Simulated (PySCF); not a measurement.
## Electronic structure of C₂H₅F₃OSi in real space

```csv
atom,x (Å),y (Å),z (Å)
C,1.3369,-0.9475,-0.2277
Si,0.0929,0.4373,-0.5634
O,0.5566,1.9136,-0.1006
C,-1.4666,-0.0422,0.5205
F,-1.9200,-1.2943,0.3133
F,-2.5232,0.7725,0.3240
F,-1.1905,0.0346,1.8474
H,2.2683,-0.7680,-0.7564
H,0.9581,-1.9135,-0.5489
H,1.5709,-1.0281,0.8329
H,-0.3703,0.6353,-1.9244
H,0.6880,2.1995,0.8014
```

Geometry: GFN2-xTB.

All numbers below come from PySCF, PBE0/pcSseg-1, SCF density, gas phase, non-relativistic.

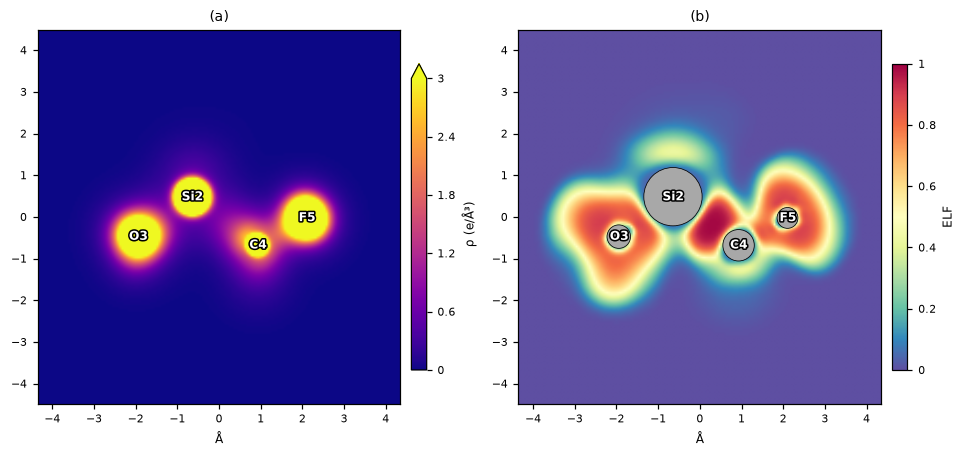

Figure 1. (a) total electron density; (b) ELF on the plane of atoms O3, Si2 and C4. Grey discs cover the atomic cores in the ELF map.

Interpret the plot.

Atoms in the plane: Si, O, C and F. C–F (1.35 Å): ρ at the midpoint is about 2.3 e/Å³, with its minimum of 1.8 e/Å³ about 0.5 Å from C; the ELF peaks at about 0.85 between the atoms; a shared but strongly polarised pair. Si–O (1.62 Å): the density is about 1.2 e/Å³ at the midpoint; the ELF peaks at about 0.85 between the atoms (a short, strongly polar bond). C–Si (1.96 Å): the density is about 0.92 e/Å³ at the midpoint; the ELF peaks at about 1 between the atoms, as expected for a shared electron pair. The ELF also peaks beside F5 and O3, away from the bonds: lone-pair regions.

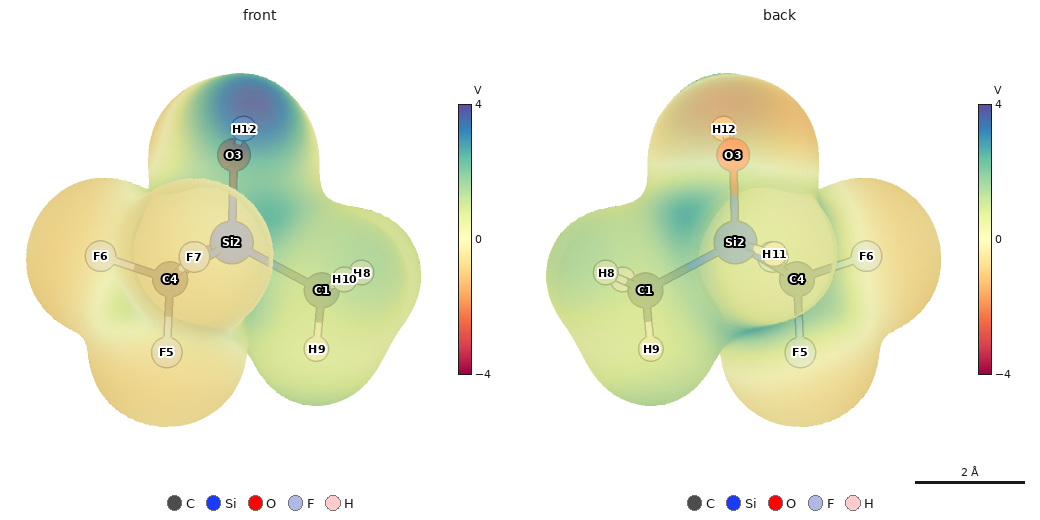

Figure 2. The electrostatic potential painted on the density surface at 0.004 e/bohr³, seen from the front and from behind; red is negative and blue positive.

Which sites attract a positive test charge, and which a negative one?

A positive charge is drawn to the negative regions and a negative charge to the positive ones. The most negative region (about −1.3 V, or −30 kcal/mol for a unit charge) lies over O3, the most positive (about +3.6 V, or +83 kcal/mol for a unit charge) over H12. O3 is a likely acceptor of a hydrogen bond.

How polar is the molecule by this calculation?

Its dipole moment is 2.61 D.

The PBE0/pcSseg-1 NMR shielding run behind this (12 atoms in its input) took 39 s on one thread of Arm Neoverse N1, with a peak memory of 0.71 GiB. The host was shared with other jobs.
